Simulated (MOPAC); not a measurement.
## WO3: frequency calculation

WO3, computed with PM6-D3H4, closed shell, dispersion D3H4 (MOPAC 23.2.5).

The geometry was optimised with PM6-D3H4.

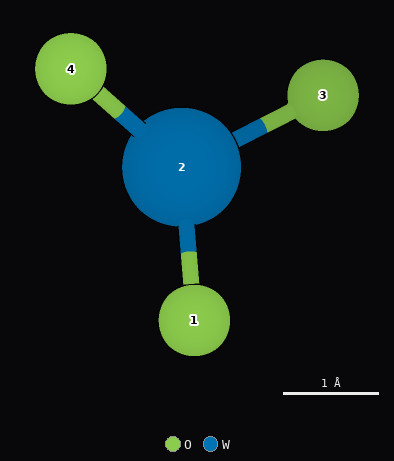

Fig. 1: The structure (ball-and-stick view, seen at a tilt; atoms are numbered from 1 in the order of the input). Sticks mark near contacts. Bond lengths as drawn: O–W 1.74 Å.

### Input (calc.mop)
```
PM6-D3H4 THERMO FORCE AUX(PRECISION=6) THREADS=1
O3W

O     -0.390674 +1     0.177433 +1     1.646474 +1
W     -0.262776 +1    -0.222482 +1    -0.042995 +1
O      1.017449 +1    -1.320298 +1    -0.474790 +1
O     -0.567645 +1     1.075800 +1    -1.161974 +1
```

Machine: 1 thread of Arm Neoverse N1, 98 GiB of memory available, shared host.

Run as:
```bash
mopac calc.mop
```

### Log
```
MOPAC v23.2.5
PM6-D3H4 CALCULATION RESULTS

 *  PM6-D3H4   - CORRECT DISPERSION AND HYDROGEN BOND TERMS USING THE D3H4 METHOD
 *  FORCE      - FORCE CALCULATION SPECIFIED
 *  THREADS=1  - MULTI-THREADING NOT USED
 *  AUX        - OUTPUT AUXILIARY INFORMATION
 *  THERMO     - THERMODYNAMIC QUANTITIES TO BE CALCULATED
PM6-D3H4 THERMO FORCE AUX(PRECISION=6) THREADS=1
 O3W

   ATOM   CHEMICAL          X               Y               Z
  NUMBER   SYMBOL      (ANGSTROMS)     (ANGSTROMS)     (ANGSTROMS)

     1       O         -0.39067400  *   0.17743300  *   1.64647400  *
     2       W         -0.26277600  *  -0.22248200  *  -0.04299500  *
     3       O          1.01744900  *  -1.32029800  *  -0.47479000  *
     4       O         -0.56764500  *   1.07580000  *  -1.16197400  *

          CARTESIAN COORDINATES

    NO.       ATOM           X           Y           Z

     1         O         -0.3907      0.1774      1.6465
     2         W         -0.2628     -0.2225     -0.0430
     3         O          1.0174     -1.3203     -0.4748
     4         O         -0.5676      1.0758     -1.1620

           Empirical Formula: O3 W  =     4 atoms

      MOLECULAR POINT GROUP   :   C3v

      RHF CALCULATION, NO. OF DOUBLY OCCUPIED LEVELS = 12

          HEAT OF FORMATION =     -94.051264 KCALS/MOLE

          CARTESIAN COORDINATE DERIVATIVES

   NUMBER  ATOM         X            Y            Z

     1       O      0.002626     0.001717    -0.003881
     2       W      0.002850    -0.009841     0.007357
     3       O     -0.001251     0.006204    -0.002195
     4       O     -0.004225     0.001919    -0.001281

 DIPOLE           X         Y         Z       TOTAL
 POINT-CHG.     0.252    -0.404     1.163     1.257
 HYBRID         0.265    -0.425     1.222     1.321
 SUM            0.517    -0.829     2.385     2.578

          GRADIENT NORM =   0.01588

          TIME FOR SCF CALCULATION =    0.02

          TIME FOR DERIVATIVES     =    0.00

          MOLECULAR WEIGHT =  231.85

          ROTATIONAL CONSTANTS IN CM(-1)

          A =    0.22644170   B =    0.22643311   C =    0.12074937

           PRINCIPAL MOMENTS OF INERTIA IN UNITS OF 10**(-40)*GRAM-CM**2

          A =      123.6201   B =      123.6248   C =      231.8253

          ORIENTATION OF MOLECULE IN FORCE CALCULATION

    NO.       ATOM         X         Y         Z

     1          O      -1.7264   -0.0233    0.0669
     2          W       0.0145   -0.0233    0.0669
     3          O       0.7798    1.5404    0.0669
     4          O       0.7798   -1.2499   -0.9027

    FIRST DERIVATIVES WILL BE USED IN THE CALCULATION OF SECOND DERIVATIVES

          ESTIMATED TIME TO COMPLETE CALCULATION =        0.38 SECONDS

    FOR POINT-GROUP C3v  THERE ARE   6 UNIQUE SYMMETRY FUNCTIONS.

 STEP:   1 TIME =     0.01 SECS, INTEGRAL =      0.01 TIME LEFT: 172799.98
 STEP:   2 TIME =     0.01 SECS, INTEGRAL =      0.02 TIME LEFT: 172799.97
 STEP:   3 TIME =     0.01 SECS, INTEGRAL =      0.02 TIME LEFT: 172799.96
 STEP:   4 TIME =     0.00 SECS, INTEGRAL =      0.02 TIME LEFT: 172799.96
 STEP:   5 TIME =     0.01 SECS, INTEGRAL =      0.03 TIME LEFT: 172799.95
 STEP:   6 TIME =     0.01 SECS, INTEGRAL =      0.04 TIME LEFT: 172799.95
 STEP:   7                       INTEGRAL =      0.04 TIME LEFT: 172799.95
 STEP:   8                       INTEGRAL =      0.04 TIME LEFT: 172799.95
 STEP:   9                       INTEGRAL =      0.04 TIME LEFT: 172799.95
 STEP:  10                       INTEGRAL =      0.04 TIME LEFT: 172799.95
 STEP:  11                       INTEGRAL =      0.04 TIME LEFT: 172799.95
 STEP:  12                       INTEGRAL =      0.04 TIME LEFT: 172799.95

(To convert to Hartree/Bohr^2, multiply by (10^(-21) x N x a0^2)/(4.184 x 627.51) =  0.0642)

           FORCE MATRIX IN MILLIDYNES/ANGSTROM

                  O  1       W  2       O  3       O  4
 ------------------------------------------------------
     O    1   6.923493
     W    2   6.608958  14.737758
     O    3   0.420679   6.613014   6.923493
     O    4   0.420444   6.610277   0.420679   6.923493

          HEAT OF FORMATION =     -94.051264 KCALS/MOLE

          ZERO POINT ENERGY       4.907 KCAL/MOL

           NORMAL COORDINATE ANALYSIS (Total motion = 1 Angstrom)

   Root No.       1         2         3         4         5         6

                 1 A1      1 E       1 E       2 E       2 E       2 A1

                 180.5     289.7     289.7     887.1     887.1     898.4

           1   -0.0081   -0.0563   -0.0029    0.3628   -0.3237    0.3281
           2   -0.1008   -0.0560    0.4297    0.0025    0.0031    0.0021
           3    0.2902    0.0818    0.1546    0.0016    0.0005   -0.0061
           4   -0.0157   -0.0515   -0.0027   -0.0458    0.0409   -0.0031
           5    0.0251   -0.0007   -0.0477   -0.0434   -0.0405    0.0050
           6   -0.0723    0.0109   -0.0160   -0.0052   -0.0229   -0.0144
           7    0.0941    0.3374   -0.2207    0.2067    0.0604   -0.1461
           8   -0.0370   -0.1935    0.0544    0.4202    0.1322   -0.2938
           9    0.2902   -0.1807   -0.0095   -0.0012    0.0011   -0.0061
          10    0.0941    0.3103    0.2546   -0.0427   -0.2067   -0.1461
          11   -0.1509    0.2581    0.0641    0.0764    0.3296    0.2342
          12    0.2506   -0.0263    0.0386    0.0589    0.2619    0.1774

           MASS-WEIGHTED COORDINATE ANALYSIS (NORMAL COORDINATES)

   Root No.       1         2         3         4         5         6

                 1 A1      1 E       1 E       2 E       2 E       2 A1

                 180.5     289.7     289.7     887.1     887.1     898.4

           1   -0.0136   -0.0898   -0.0059    0.5658   -0.5207    0.5748
           2   -0.1696   -0.0977    0.7152    0.0040    0.0050    0.0037
           3    0.4881    0.1276    0.2592    0.0025    0.0008   -0.0107
           4   -0.0894   -0.2783   -0.0184   -0.2424    0.2230   -0.0185
           5    0.1433   -0.0009   -0.2696   -0.2313   -0.2187    0.0297
           6   -0.4123    0.0600   -0.0897   -0.0278   -0.1244   -0.0853
           7    0.1583    0.5429   -0.3616    0.3239    0.0954   -0.2560
           8   -0.0623   -0.3100    0.0871    0.6585    0.2091   -0.5146
           9    0.4881   -0.2883   -0.0191   -0.0019    0.0017   -0.0107
          10    0.1583    0.4904    0.4300   -0.0681   -0.3307   -0.2560
          11   -0.2538    0.4108    0.1117    0.1217    0.5273    0.4104
          12    0.4215   -0.0428    0.0639    0.0938    0.4190    0.3107

          DESCRIPTION OF VIBRATIONS

 VIBRATION          1    1A1         ATOM PAIR     ENERGY CONTRIBUTION    RADIAL
 FREQUENCY           180.46         W 2 -- O 4         +33.3% ( 50.4%)      0.6%
 TRANSITION DIPOLE   1.9403         W 2 -- O 3         +33.3% ( 50.4%)      0.6%
 TRAVEL (Ang.)       0.1871         O 1 -- W 2         +33.3% ( 50.3%)      0.6%
 REDUCED MASS       10.6713
 EFFECTIVE MASS     38.6555
 FORCE CONSTANT      0.2047

 VIBRATION          3    1E          ATOM PAIR     ENERGY CONTRIBUTION    RADIAL
 FREQUENCY           289.68         O 1 -- W 2         +60.8% ( 73.0%)      0.0%
 TRANSITION DIPOLE   0.9136         W 2 -- O 4         +22.8% ( 44.7%)      6.7%
 TRAVEL (Ang.)       0.1759         W 2 -- O 3         +16.4% ( 37.9%)     11.5%
 REDUCED MASS        7.5245
 EFFECTIVE MASS     30.6305
 FORCE CONSTANT      0.3720

 VIBRATION          5    2E          ATOM PAIR     ENERGY CONTRIBUTION    RADIAL
 FREQUENCY           887.15         W 2 -- O 4         +62.3% ( 81.5%)     99.2%
 TRANSITION DIPOLE   4.3477         O 1 -- W 2         +30.7% ( 57.2%)     89.4%
 TRAVEL (Ang.)       0.0938         W 2 -- O 3          +7.0% ( 27.3%)     50.0%
 REDUCED MASS        8.6419
 EFFECTIVE MASS     25.9011
 FORCE CONSTANT      4.0073

 VIBRATION          6    2A1         ATOM PAIR     ENERGY CONTRIBUTION    RADIAL
 FREQUENCY           898.42         W 2 -- O 4         +33.3% ( 55.3%)     98.3%
 TRANSITION DIPOLE   0.7006         W 2 -- O 3         +33.3% ( 55.3%)     98.3%
 TRAVEL (Ang.)       0.1195         O 1 -- W 2         +33.3% ( 55.3%)     98.3%
 REDUCED MASS        5.2561
 EFFECTIVE MASS     16.6607
 FORCE CONSTANT      2.4996

      SYMMETRY NUMBER FOR POINT-GROUP C3v =  3

          SYSTEM IS A GROUND STATE

 O3W

          MOLECULE IS NOT LINEAR

          THERE ARE  6 GENUINE VIBRATIONS IN THIS SYSTEM
          THIS THERMODYNAMICS CALCULATION IS LIMITED TO
          MOLECULES WHICH HAVE NO INTERNAL ROTATIONS

                    CALCULATED THERMODYNAMIC PROPERTIES
                                          *
   TEMP. (K)   PARTITION FUNCTION   H.O.F.    ENTHALPY  HEAT CAPACITY ENTROPY
                                   KCAL/MOL   CAL/MOLE    CAL/K/MOL  CAL/K/MOL

 298.00  VIB.     0.3159D+01                  1019.3808     6.7875     5.7064
         ROT.     0.2238D+05                   888.2803     2.9808    22.8847
         INT.     0.7070D+05                  1907.6611     9.7683    28.5911
         TRA.     0.3413D+28                  1480.4672     4.9680    42.2224
         TOT.                      -94.051    3388.1283    14.7363    70.8134

 200.00  VIB.     0.1803D+01                   441.8172     4.9366     3.3808
         ROT.     0.1231D+05                   596.1613     2.9808    21.6960
         INT.     0.2219D+05                  1037.9784     7.9174    25.0767
         TRA.     0.1877D+28                   993.6021     4.9680    40.2412
         TOT.                      -95.408    2031.5806    12.8854    65.3180

 210.00  VIB.     0.1907D+01                   492.2157     5.1424     3.6266
         ROT.     0.1324D+05                   625.9693     2.9808    21.8414
         INT.     0.2525D+05                  1118.1850     8.1232    25.4680
         TRA.     0.2019D+28                  1043.2822     4.9680    40.4836
         TOT.                      -95.278    2161.4673    13.0912    65.9517

 220.00  VIB.     0.2018D+01                   544.6522     5.3443     3.8705
         ROT.     0.1420D+05                   655.7774     2.9808    21.9801
         INT.     0.2864D+05                  1200.4296     8.3251    25.8506
         TRA.     0.2165D+28                  1092.9623     4.9680    40.7148
         TOT.                      -95.146    2293.3920    13.2931    66.5653

 230.00  VIB.     0.2136D+01                   599.0887     5.5424     4.1125
         ROT.     0.1518D+05                   685.5855     2.9808    22.1126
         INT.     0.3241D+05                  1284.6742     8.5232    26.2250
         TRA.     0.2314D+28                  1142.6424     4.9680    40.9356
         TOT.                      -95.012    2427.3166    13.4912    67.1606

 240.00  VIB.     0.2261D+01                   655.4888     5.7370     4.3525
         ROT.     0.1618D+05                   715.3935     2.9808    22.2395
         INT.     0.3658D+05                  1370.8824     8.7178    26.5919
         TRA.     0.2467D+28                  1192.3226     4.9680    41.1470
         TOT.                      -94.876    2563.2049    13.6858    67.7389

 250.00  VIB.     0.2395D+01                   713.8163     5.9279     4.5905
         ROT.     0.1720D+05                   745.2016     2.9808    22.3611
         INT.     0.4118D+05                  1459.0179     8.9087    26.9517
         TRA.     0.2623D+28                  1242.0027     4.9680    41.3498
         TOT.                      -94.738    2701.0206    13.8767    68.3015

 260.00  VIB.     0.2536D+01                   774.0338     6.1150     4.8267
         ROT.     0.1824D+05                   775.0097     2.9808    22.4780
         INT.     0.4627D+05                  1549.0434     9.0958    27.3047
         TRA.     0.2781D+28                  1291.6828     4.9680    41.5447
         TOT.                      -94.599    2840.7262    14.0638    68.8494

 270.00  VIB.     0.2687D+01                   836.1020     6.2980     5.0609
         ROT.     0.1930D+05                   804.8177     2.9808    22.5905
         INT.     0.5187D+05                  1640.9197     9.2788    27.6515
         TRA.     0.2943D+28                  1341.3629     4.9680    41.7322
         TOT.                      -94.457    2982.2826    14.2468    69.3836

 280.00  VIB.     0.2847D+01                   899.9798     6.4768     5.2932
         ROT.     0.2038D+05                   834.6258     2.9808    22.6989
         INT.     0.5803D+05                  1734.6056     9.4576    27.9922
         TRA.     0.3108D+28                  1391.0430     4.9680    41.9129
         TOT.                      -94.314    3125.6486    14.4257    69.9050

 290.00  VIB.     0.3016D+01                   965.6240     6.6512     5.5235
         ROT.     0.2149D+05                   864.4339     2.9808    22.8035
         INT.     0.6481D+05                  1830.0578     9.6320    28.3271
         TRA.     0.3276D+28                  1440.7231     4.9680    42.0872
         TOT.                      -94.169    3270.7809    14.6001    70.4143

 300.00  VIB.     0.3195D+01                  1032.9894     6.8210     5.7519
         ROT.     0.2261D+05                   894.2419     2.9808    22.9046
         INT.     0.7224D+05                  1927.2313     9.8019    28.6565
         TRA.     0.3447D+28                  1490.4032     4.9680    42.2556
         TOT.                      -94.022    3417.6345    14.7699    70.9121

 310.00  VIB.     0.3385D+01                  1102.0292     6.9861     5.9783
         ROT.     0.2375D+05                   924.0500     2.9808    23.0023
         INT.     0.8039D+05                  2026.0792     9.9669    28.9806
         TRA.     0.3621D+28                  1540.0833     4.9680    42.4185
         TOT.                      -93.873    3566.1625    14.9349    71.3991

 320.00  VIB.     0.3586D+01                  1172.6955     7.1463     6.2026
         ROT.     0.2491D+05                   953.8580     2.9808    23.0970
         INT.     0.8932D+05                  2126.5535    10.1271    29.2996
         TRA.     0.3798D+28                  1589.7634     4.9680    42.5762
         TOT.                      -93.723    3716.3169    15.0951    71.8758

 330.00  VIB.     0.3799D+01                  1244.9393     7.3016     6.4249
         ROT.     0.2608D+05                   983.6661     2.9808    23.1887
         INT.     0.9908D+05                  2228.6054    10.2824    29.6136
         TRA.     0.3977D+28                  1639.4435     4.9680    42.7291
         TOT.                      -93.571    3868.0490    15.2504    72.3427

 340.00  VIB.     0.4024D+01                  1318.7113     7.4519     6.6451
         ROT.     0.2728D+05                  1013.4742     2.9808    23.2777
         INT.     0.1098D+06                  2332.1855    10.4328    29.9228
         TRA.     0.4159D+28                  1689.1236     4.9680    42.8774
         TOT.                      -93.418    4021.3091    15.4008    72.8002

 350.00  VIB.     0.4261D+01                  1393.9618     7.5973     6.8632
         ROT.     0.2849D+05                  1043.2822     2.9808    23.3641
         INT.     0.1214D+06                  2437.2440    10.5781    30.2273
         TRA.     0.4344D+28                  1738.8037     4.9680    43.0214
         TOT.                      -93.263    4176.0477    15.5461    73.2488

 360.00  VIB.     0.4512D+01                  1470.6411     7.7377     7.0793
         ROT.     0.2972D+05                  1073.0903     2.9808    23.4481
         INT.     0.1341D+06                  2543.7314    10.7185    30.5273
         TRA.     0.4532D+28                  1788.4838     4.9680    43.1614
         TOT.                      -93.107    4332.2152    15.6865    73.6887

 370.00  VIB.     0.4777D+01                  1548.7001     7.8733     7.2931
         ROT.     0.3097D+05                  1102.8984     2.9808    23.5297
         INT.     0.1479D+06                  2651.5984    10.8541    30.8229
         TRA.     0.4722D+28                  1838.1639     4.9680    43.2975
         TOT.                      -92.950    4489.7624    15.8221    74.1204

 380.00  VIB.     0.5056D+01                  1628.0900     8.0039     7.5048
         ROT.     0.3223D+05                  1132.7064     2.9808    23.6092
         INT.     0.1629D+06                  2760.7965    10.9848    31.1141
         TRA.     0.4915D+28                  1887.8440     4.9680    43.4300
         TOT.                      -92.791    4648.6405    15.9528    74.5441

 390.00  VIB.     0.5351D+01                  1708.7632     8.1299     7.7144
         ROT.     0.3351D+05                  1162.5145     2.9808    23.6867
         INT.     0.1793D+06                  2871.2777    11.1107    31.4010
         TRA.     0.5110D+28                  1937.5242     4.9680    43.5591
         TOT.                      -92.631    4808.8019    16.0787    74.9601

 400.00  VIB.     0.5661D+01                  1790.6727     8.2512     7.9217
         ROT.     0.3481D+05                  1192.3226     2.9808    23.7621
         INT.     0.1970D+06                  2982.9952    11.2320    31.6839
         TRA.     0.5308D+28                  1987.2043     4.9680    43.6848
         TOT.                      -92.469    4970.1995    16.2000    75.3687

   *: NOTE: HEATS OF FORMATION ARE RELATIVE TO THE
            ELEMENTS IN THEIR STANDARD STATE AT 298K
              (=  Standard Enthalpy of Formation).

            Hvib:  Zero-point energy is not included.
                   frequencies of less than zero cm-1 are not included.
            Hrot = (3/2)RT
            Htra = (3/2)RT + pV = (5/2)RT

            Heat capacity is Cp, not Cv

           FORCE CONSTANT IN CARTESIAN COORDINATES (Millidynes/A)

    ATOM   CHEMICAL       X               Y               Z
   NUMBER   SYMBOL  FORCE CONSTANT  FORCE CONSTANT  FORCE CONSTANT

      1       O        6.906735        0.422989        0.139083
      2       W       10.012523        9.448706        2.726435
      3       O        1.689720        5.640004        0.139084
      4       O        1.689688        3.616086        2.163033

 *                    *
 * JOB ENDED NORMALLY *
 *                    *

 TOTAL JOB TIME:             0.05 SECONDS

 == MOPAC DONE ==
```

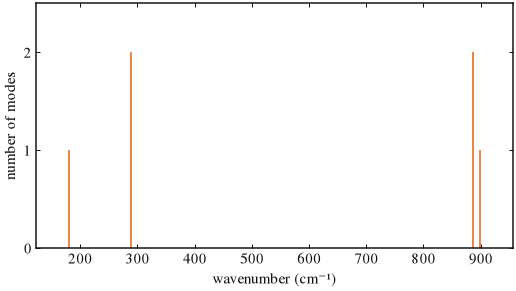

Fig. 2: Harmonic vibrational wavenumbers from the force constants; neighbouring modes closer than 3 cm⁻¹ are counted in one stick. 6 modes from 180 to 898 cm⁻¹, none imaginary.

### Key numbers

```csv
quantity,value
outcome,converged
heat of formation,−94.05 kcal/mol
basis functions,21
zero-point energy,0.007820 hartree
"wavenumbers, lowest and highest",180 and 898 cm⁻¹
peak memory,0.072 GiB
```

MOPAC's energies along a path are heats of formation.
